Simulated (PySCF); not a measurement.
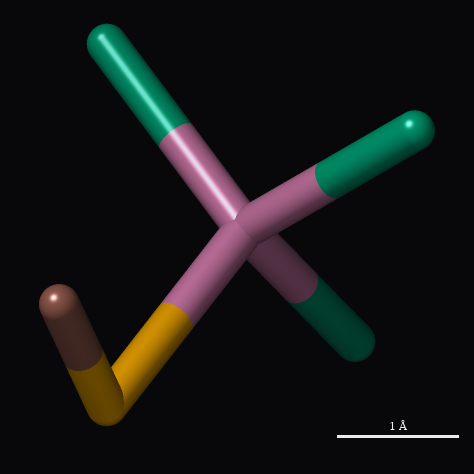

The picture shows a molecular structure as a stick model. Every bond is drawn as one stick, whatever its order. Colours: sulfur orange, silicon pink, chlorine teal, hydrogen brown.

The geometry was computed by an optimisation with PBE0-D3(BJ)/def2-SVP. No frequency run is at hand to confirm it as a minimum.

Description:

It has 6 atoms: 3 chlorine, 1 hydrogen, 1 sulfur and 1 silicon (Cl3HSSi). SMILES: `S[Si](Cl)(Cl)Cl`. It has no ring. Coordination: 1 S bent; 1 Si tetrahedral.

The PBE0-D3(BJ)/def2-SVP geometry optimisation behind this (6 atoms in its input) took 14 s of wall time on one thread (processor not recorded).
